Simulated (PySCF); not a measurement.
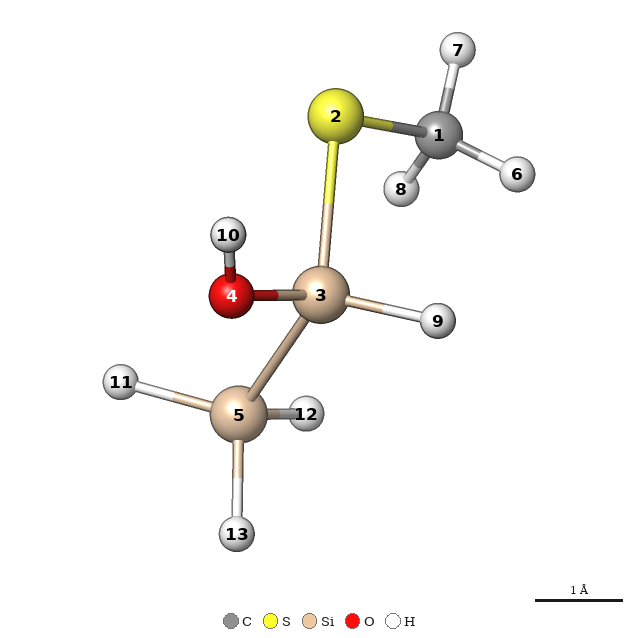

The view is orthographic, and the bar gives the scale. Geometry: an end point of a reaction path computed with GFN2-xTB.

Reconstruct the coordinates (Å) as seen: x to the right, y up, z towards the viewer, origin at the mean of the atomic positions.

```xyz
13
CH8OSSi2
C    1.28   1.60  -0.97
S    0.08   1.82   0.38
Si  -0.09  -0.25   1.01
O   -1.12  -0.26   2.26
Si  -1.04  -1.63  -0.56
H    2.19   1.15  -0.58
H    1.49   2.59  -1.37
H    0.84   0.98  -1.74
H    1.26  -0.55   1.50
H   -1.16   0.45   2.90
H   -2.41  -1.26  -0.93
H   -0.26  -1.62  -1.81
H   -1.06  -3.02  -0.09
```

Cost: the PBE0/pcSseg-1 NMR shielding run behind this (13 atoms in its input) took 12 s of wall time on one thread of Arm Neoverse V1, with a peak memory of 0.71 GiB. The host was shared, so the time is rough.
